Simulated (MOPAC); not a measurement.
**C4H6F2 (SMILES C/C=C\C(F)F) at PM6-DH+**

Aim: the vertical ionisation energy of C4H6F2 at PM6-DH+, from 2 runs. 

The calculation is run with MOPAC 23.2.5.

8 further runs of the same task are left out: 4 that didn't finish, 4 set aside as unsound or not needed.

## Step 1: The structure to begin with

C4H6F2: 12 atoms, total charge 0, spin state singlet. As SMILES, `C/C=C\C(F)F`. Geometry: optimised at PM6-DH+. This is a higher conformer, about 8 kJ/mol above the lowest found by a separate search.

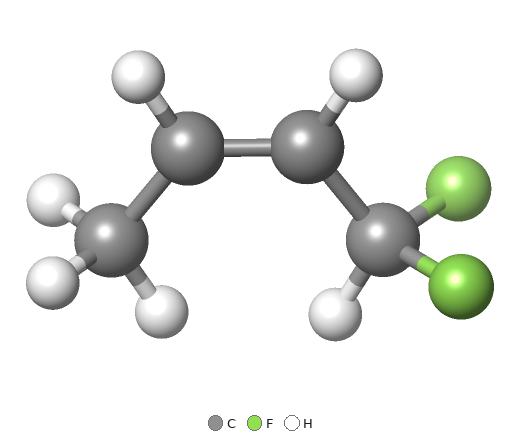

The structure, seen from a chosen angle (carbon grey, fluorine green, hydrogen white).

## Step 2: The harmonic vibrations at PM6-DH+

input.mop

```
PM6-DH+ THERMO(200,600,200) FORCE AUX(PRECISION=6) T=10M THREADS=1
C4H6F2 charge 0
CC=CC(F)F
C      0.058391 1    -0.271148 1    -1.598623 1
C      0.868532 1     0.335263 1    -0.507024 1
C      0.520585 1     0.414477 1     0.780738 1
C     -0.767504 1    -0.110887 1     1.332397 1
F     -1.432392 1     0.870225 1     2.002440 1
F     -0.525922 1    -1.002103 1     2.333034 1
H      0.600413 1    -1.101978 1    -2.076340 1
H     -0.156541 1     0.467387 1    -2.386438 1
H     -0.908550 1    -0.671233 1    -1.262859 1
H      1.831752 1     0.741175 1    -0.838224 1
H      1.184459 1     0.881894 1     1.514756 1
H     -1.468104 1    -0.579117 1     0.602636 1
```

Command:

```console
$ mopac input.mop
```

input.out, shortened:

```text
MOPAC v23.2.5
PM6-DH+ CALCULATION RESULTS
[...]
           Empirical Formula: C4 H6 F2  =    12 atoms
      MOLECULAR POINT GROUP   :   Cs
[...]
 DIPOLE           X         Y         Z       TOTAL
 POINT-CHG.    -2.070    -2.891    -0.031     3.556
 HYBRID         0.088     0.224     0.005     0.240
 SUM           -1.982    -2.667    -0.026     3.323
          GRADIENT NORM =   0.11935
[...]
          ZERO POINT ENERGY      54.716 KCAL/MOL
[...]
 FREQUENCY            84.88         C  1 -- C  2         +12.9% (408.1%)      0.2%
[...]
 FREQUENCY           211.55         C  1 -- C  2         +19.2% (285.4%)      0.0%
[...]
 FREQUENCY          2671.48         C  1 -- H  9         +55.5% ( 76.8%)     99.2%
[...]
 FREQUENCY          2727.95         C  2 -- H 10         +75.4% ( 87.7%)     99.7%
[...]
 FREQUENCY          2746.16         C  3 -- H 11         +78.2% ( 89.2%)     99.8%
[...]
 FREQUENCY          2766.80         C  1 -- H  9         +41.2% ( 61.8%)     96.5%
[...]
   TEMP. (K)   PARTITION FUNCTION   H.O.F.    ENTHALPY  HEAT CAPACITY ENTROPY
                                   KCAL/MOL   CAL/MOLE    CAL/K/MOL  CAL/K/MOL
 298.00  VIB.     0.1554D+02                  2223.3155    16.0774    12.9123
         ROT.     0.1709D+06                   888.2803     2.9808    26.9238
         INT.     0.2655D+07                  3111.5958    19.0582    39.8361
         TRA.     0.8543D+27                  1480.4672     4.9680    39.4701
         TOT.                     -101.652    4592.0630    24.0262    79.3062
 200.00  VIB.     0.4688D+01                   935.7892    10.3100     7.7493
         ROT.     0.9394D+05                   596.1613     2.9808    25.7352
[...]
           FORCE CONSTANT IN CARTESIAN COORDINATES (Millidynes/A)
    ATOM   CHEMICAL       X               Y               Z
   NUMBER   SYMBOL  FORCE CONSTANT  FORCE CONSTANT  FORCE CONSTANT
      1       C        7.722051        6.400355        5.983083
      2       C       10.412695       11.154476        2.439651
      3       C        9.248585       12.103101        2.439484
      4       C        7.592382        8.473913        7.500791
      5       F        1.679046        2.223065        4.932512
      6       F        1.406447        2.407930        5.020246
      7       H        1.298157        1.306702        2.762038
      8       H        1.136804        1.410781        2.819311
      9       H        1.327536        3.467482        0.513043
     10       H        1.387309        3.649678        0.377702
[...]
 * JOB ENDED NORMALLY *
[...]
```

Run time: 0.33 s. Hardware: 1 thread of AMD EPYC 7R43 (Zen 3), shared host.

## Step 3: The doublet cation: a single-point energy at PM6-DH+

input.mop, as its differences from that of step 2:

```diff
@@ -1,4 +1,4 @@
-PM6-DH+ THERMO(200,600,200) FORCE AUX(PRECISION=6) T=10M THREADS=1
-C4H6F2 charge 0
-CC=CC(F)F
+PM6-DH+ UHF 1SCF DISP CHARGE=1 DOUBLET AUX(PRECISION=9) THREADS=1
+
+
 C      0.058391 1    -0.271148 1    -1.598623 1
```

Command:

```console
$ mopac input.mop
```

input.out, shortened:

```text
MOPAC v23.2.5
PM6-DH+ CALCULATION RESULTS
[...]
           Empirical Formula: C4 H6 F2  =    12 atoms
      MOLECULAR POINT GROUP   :   Cs
[...]
     SCF FIELD WAS ACHIEVED
[...]
                              SUM =        132.81126 KCAL/MOL = FINAL HEAT OF FORMATION
          TOTAL ENERGY            =      -1503.65256 EV
          ELECTRONIC ENERGY       =      -4675.81454 EV
          CORE-CORE REPULSION     =       3172.16198 EV
          COSMO AREA              =        124.56 SQUARE ANGSTROMS
          COSMO VOLUME            =        109.90 CUBIC ANGSTROMS
          IONIZATION POTENTIAL    =         17.921670 EV
          ALPHA SOMO LUMO (EV)    =        -17.922 -7.186
          BETA  SOMO LUMO (EV)    =        -18.072 -9.669
          NO. OF ALPHA ELECTRONS  =         18
          NO. OF BETA  ELECTRONS  =         17
          MOLECULAR WEIGHT        =         92.0882         POINT GROUP:  Cs
[...]
              NET ATOMIC CHARGES AND DIPOLE CONTRIBUTIONS
  ATOM NO.   TYPE          CHARGE      No. of ELECS.   s-Pop       p-Pop
    1          C          -0.551118        4.5511     1.09829     3.45283
    2          C           0.249513        3.7505     1.16188     2.58861
    3          C          -0.002045        4.0020     1.18010     2.82195
    4          C           0.118355        3.8816     1.15737     2.72428
    5          F          -0.080979        7.0810     1.97496     5.10602
    6          F          -0.080569        7.0806     1.97498     5.10559
    7          H           0.262339        0.7377     0.73766
    8          H           0.261935        0.7381     0.73807
    9          H           0.215363        0.7846     0.78464
   10          H           0.196095        0.8039     0.80391
   11          H           0.229876        0.7701     0.77012
   12          H           0.181234        0.8188     0.81877
 DIPOLE           X         Y         Z       TOTAL
 POINT-CHG.     4.038     0.689    -6.892     8.018
 HYBRID         0.160     0.111     0.186     0.269
 SUM            4.198     0.800    -6.706     7.952
[...]
                    (S**2)  =    0.752597
[...]
 * JOB ENDED NORMALLY *
[...]
```

Wall time 0.06 s (1 thread of AMD EPYC 7R43 (Zen 3), shared host).

## Step 4: Outcome

Level: PM6-DH+.

```
                                          quantity            value
                 run 2, PM6-DH+: heat of formation  -101.7 kcal/mol
        run 2, PM6-DH+: lowest harmonic wavenumber          85 cm⁻¹
       run 2, PM6-DH+: highest harmonic wavenumber        2767 cm⁻¹
                 run 2, PM6-DH+: zero-point energy     228.9 kJ/mol
                      doublet cation: total energy     -55.25821 Eh
        doublet cation: HOMO energy (over α and β)        -17.92 eV
        doublet cation: LUMO energy (over α and β)         -9.67 eV
                 doublet cation: dispersion energy     -2.69 kJ/mol
                 doublet cation: heat of formation   132.8 kcal/mol
                              doublet cation: ⟨S²⟩            0.753
vertical ionisation energy (to the doublet cation)        10.167 eV
```

What this shows: The vertical ionisation energy comes to 10.17 eV (234 kcal/mol). All 30 modes (run 2, PM6-DH+) are real, so the shape is a minimum at this level.
